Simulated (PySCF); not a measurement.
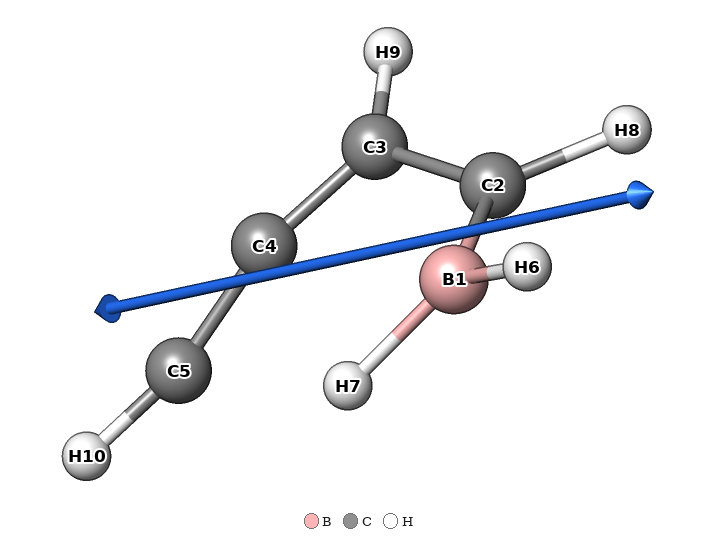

The double arrow shows the direction of the transition dipole to excited singlet state 2 (its length means nothing). Geometry: a distorted geometry made from a computed GFN2-xTB structure, not a minimum. Properties computed with TDDFT B3LYP/def2-SVPD, vertical, gas phase, core orbitals frozen in the response (PySCF 2.14.0).

Question: How is the transition polarised?

Answer: Close to the long direction B1···C5.

Question: Where does the transition lie, and how strong is it?

Answer: 3.18 eV (390 nm), oscillator strength 0.13, mainly HOMO → LUMO (weight 0.83); transition dipole 3.23 D.

Timing: the TDDFT B3LYP/def2-SVPD run behind this (10 atoms in its input) took 16 s on one thread (processor not recorded).
